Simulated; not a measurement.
# C3H5: rigid scan of one bond length in Python

How does the energy of C3H5 change as one bond is stretched? Wanted for C3H5: a rigid scan of one bond length. SMILES: C=[C]C.

Computed with an electronic-structure code, driven from Python. Level of theory: Hartree-Fock/def2-SVP.

## Step 1: The structure

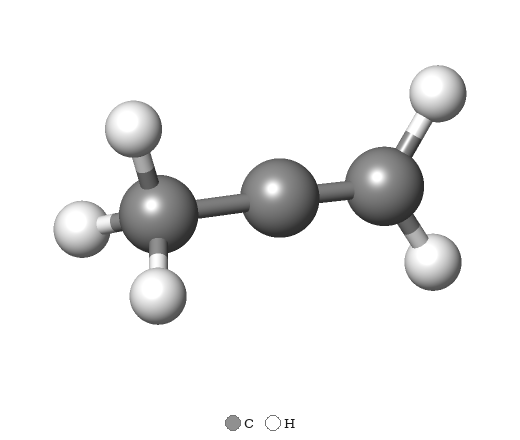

The starting structure, viewed from a chosen angle; carbon grey, hydrogen white.

The script holds or builds the structure itself.

## Step 2: Script

File scan_c3h5.py:

```python
"""Potential curve of C3H5 along one bond."""

from dataclasses import dataclass

import dft as az
import matplotlib.pyplot as plt
import numpy as np


@dataclass(frozen=True)
class RunConfig:
    basis: str = "def2-SVP"
    xc: str = "hf"


settings = RunConfig()

geometry = (
    az.Crystal.molecule()
    .atom("C", (-0.9689, 0.7385, -0.8647))
    .atom("C", (-0.1755, 0.1193, -0.1463))
    .atom("C", (0.7485, -0.6216, 0.6649))
    .atom("H", (-1.424, 0.3253, -1.7313))
    .atom("H", (-1.2553, 1.8086, -0.6661))
    .atom("H", (1.2729, 0.0543, 1.3967))
    .atom("H", (1.581, -1.0824, 0.061))
    .atom("H", (0.3134, -1.3992, 1.2301))
)

symbols = [site.symbol for site in geometry.cartesian_sites]
start = np.array([site.position_ang for site in geometry.cartesian_sites])
axis = (start[7] - start[2]) / np.linalg.norm(start[7] - start[2])
moving = [7]
lengths, energies = [0.929, 0.971, 1.013, 1.055, 1.097, 1.14, 1.182, 1.245], []
for length in lengths:
    xyz = start.copy()
    xyz[moving] += (length - np.linalg.norm(start[7] - start[2])) * axis
    point = az.Crystal.molecule()
    for symbol, xyz in zip(symbols, xyz):
        point = point.atom(symbol, xyz.tolist())
    model = (
        point.calculation()
        .basis(gaussian=settings.basis)
        .functional(settings.xc)
        .spin("collinear", total=1)
        .accuracy("high")
    )
    report = model.run(threads=1).report
    energies.append(report["free_energy_ev"])
    print(f"r = {length:6.3f} A  E = {energies[-1]:.5f} eV  <S^2> = {abs(report['mean_field']['state']['spin_squared']):.3f}")

# quartic fit about the minimum
fit = np.polynomial.Polynomial.fit(lengths, np.array(energies) - min(energies), 4).convert()
roots = [r.real for r in fit.deriv().roots() if abs(r.imag) < 1e-9 and fit.deriv(2)(r.real) > 0]
r_e = min(roots, key=lambda r: abs(r - lengths[int(np.argmin(energies))]))
print(f"minimum of the fit at {r_e:.4f} A, force constant {fit.deriv(2)(r_e):.2f} eV/A^2")
plt.figure(figsize=(4.5, 3))
plt.plot(lengths, np.array(energies) - min(energies), "o-")
plt.xlabel("bond length (A)")
plt.ylabel("E - E(min) (eV)")
plt.tight_layout()
plt.savefig("scan.png", dpi=100)
```

## Step 3: What the engine is handed

The package turns the script's settings into the engine's input (first run):

```yaml
crystal:
  periodic: [false, false, false]
  atoms:
    - { symbol: C, position_ang: [-0.9689, 0.7385, -0.8647] }
    - { symbol: C, position_ang: [-0.1755, 0.1193, -0.1463] }
    - { symbol: C, position_ang: [0.7485, -0.6216, 0.6649] }
    - { symbol: H, position_ang: [-1.424, 0.3253, -1.7313] }
    - { symbol: H, position_ang: [-1.2553, 1.8086, -0.6661] }
    - { symbol: H, position_ang: [1.2729, 0.0543, 1.3967] }
    - { symbol: H, position_ang: [1.581, -1.0824, 0.061] }
    - { symbol: H, position_ang: [0.36543334432221425, -1.3062072890256176, 1.162508075819546] }
accuracy: high
basis:
  gaussian:
    orbitals: def2-SVP
hamiltonian:
  xc: hf
magnetization:
  spin_polarized: true
  initial_magnetization: 1.0
```

## Step 4: Running it

Command:

```console
$ python scan_c3h5.py
```

The program printed:

```text
r =  0.929 A  E = -3164.76124 eV  <S^2> = 0.838
r =  0.971 A  E = -3165.08725 eV  <S^2> = 0.838
r =  1.013 A  E = -3165.28876 eV  <S^2> = 0.839
r =  1.055 A  E = -3165.39130 eV  <S^2> = 0.839
r =  1.097 A  E = -3165.41543 eV  <S^2> = 0.840
r =  1.140 A  E = -3165.37621 eV  <S^2> = 0.840
r =  1.182 A  E = -3165.28910 eV  <S^2> = 0.841
r =  1.245 A  E = -3165.09116 eV  <S^2> = 0.843
minimum of the fit at 1.0906 A, force constant 36.09 eV/A^2
```

It took 16 s on 1 thread of Intel Xeon Platinum 8488C (Sapphire Rapids), shared host; peak memory 0.28 GiB.

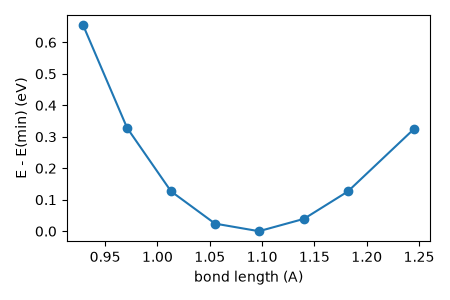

The script's own figure, scan.png.

## Step 5: What changed from run to run

The engine's inputs for some of the other runs:

Run 3, against run 1:

```diff
@@ -11 +11 @@
-    - { symbol: H, position_ang: [0.36543334432221425, -1.3062072890256176, 1.162508075819546] }
+    - { symbol: H, position_ang: [0.3307965315375706, -1.3681093474520458, 1.207501701620237] }
```

Run 4, against run 1:

```diff
@@ -11 +11 @@
-    - { symbol: H, position_ang: [0.36543334432221425, -1.3062072890256176, 1.162508075819546] }
+    - { symbol: H, position_ang: [0.3134781251452487, -1.39906037666526, 1.2299985145205825] }
```

Run 7, against run 1:

```diff
@@ -11 +11 @@
-    - { symbol: H, position_ang: [0.36543334432221425, -1.3062072890256176, 1.162508075819546] }
+    - { symbol: H, position_ang: [0.26111056295894214, -1.4926503935718838, 1.298024591624008] }
```

Lines on the test bed's own set-up are left out of the output.

## Step 6: The runs side by side

From the records of these 8 runs:

```csv
run,distance (Å),energy from run 5 (eV),<S²>,SCF cycles,CPU time (s)
1,0.93,0.6542,0.84,15,1.8
2,0.97,0.3282,0.84,15,2
3,1.01,0.1267,0.84,15,2.1
4,1.05,0.0241,0.84,15,1.9
5,1.10,0.0000,0.84,15,1.5
6,1.14,0.0392,0.84,15,1.7
7,1.18,0.1263,0.84,15,1.7
8,1.25,0.3243,0.84,15,1.6
```

## Step 7: What came out

```
                        quantity     value
bond length at the fit's minimum  1.0906 Å
                   runs compared         8
                 range of energy  0.654 eV
      lowest point, distance (Å)      1.10
```

In words: The lowest point, at 1.10, lies inside the range. The ends stand 0.654 and 0.324 eV above it. The distance scanned is the script's pair 2, 7. The rest of the molecule is held rigid at a force-field or estimated start geometry, and the basis set is modest; single-reference methods fail as a bond breaks. The species is open-shell (spin multiplicity 2).
